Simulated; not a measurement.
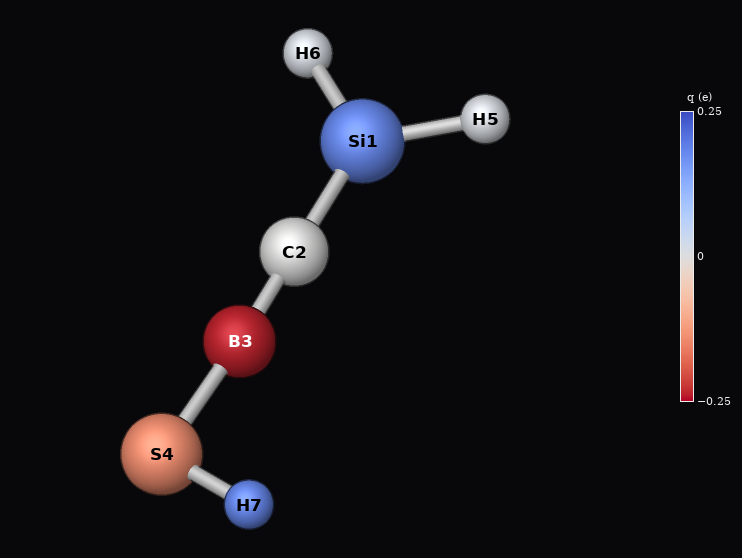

Atoms are coloured by their Mulliken charges. The geometry was computed by an optimisation with PBE0-D4/def2-TZVP. No frequency run is at hand to confirm it as a minimum. Method: RKS PBE0-D4/def2-TZVP.

Question: Which atom carries the highest charge (most positive or least negative)?

Answer: Si1, H7 (0.18 e).

Question: And the lowest?

Answer: B3 (−0.24 e).

Give the Mulliken charges atom by atom.

```json
{"atom": "Si1", "value (e)": "0.18"}
{"atom": "C2", "value (e)": "0.00"}
{"atom": "B3", "value (e)": "−0.24"}
{"atom": "S4", "value (e)": "−0.14"}
{"atom": "H5", "value (e)": "0.01"}
{"atom": "H6", "value (e)": "0.01"}
{"atom": "H7", "value (e)": "0.18"}
```

Mulliken values depend strongly on the basis set and can even reverse the polarity of a bond.

The PBE0-D4/def2-TZVP run behind this (7 atoms in its input) needed 12 s (wall time) on 2 threads of Intel Xeon 6975P-C. The host was shared with other jobs. The program was a development build.
